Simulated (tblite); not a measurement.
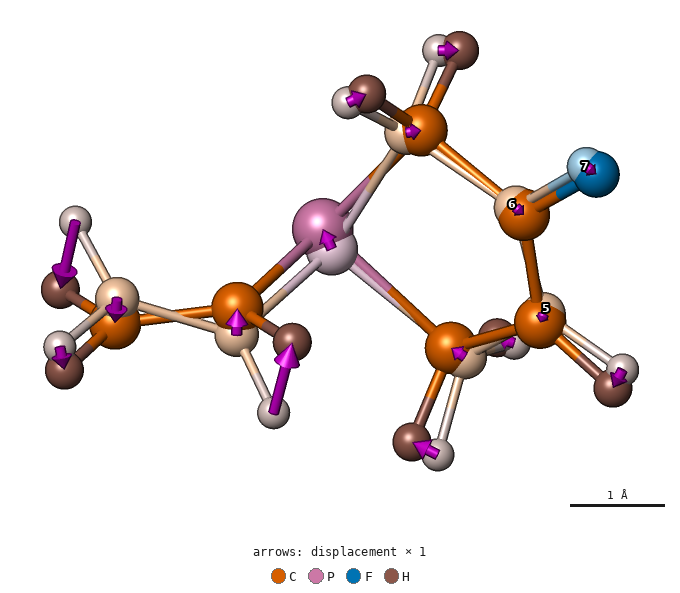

This is a relaxation of C$_{6}$H$_{8}$FP. The starting structure is drawn faded, the final one solid; purple arrows show the displacements, at their true length. The two geometries are superimposed by the best rigid fit.

The picture is a ball-and-stick view, seen at a tilt.

Level of theory: GFN2-xTB geometry optimisation, gas phase in tblite 0.8.0. 

Q: Atoms of which element are displaced furthest, and by how much?

A: Hydrogen: up to 0.86 Å, against 0.30 Å for carbon.

Q: Describe the change and its energy.

A: Over 107 geometry steps the energy falls by 6.73 kcal/mol. The largest move after the best rigid fit is that of an H atom, 0.86 Å. Largest moves by element: H 0.86 Å, C 0.30 Å, P 0.24 Å, F 0.13 Å. Among the contacts that change: C–P 1.841 → 1.882 Å, C–P 1.860 → 1.828 Å, C–C 1.349 → 1.322 Å, C–C 1.470 → 1.494 Å. Among the angles between lasting bonds that change: C–P–C 98.2° → 91.0°, P–C–C 100.5° → 106.7°, P–C–C 99.2° → 104.8°. Groups turn about C–P by about 35°.
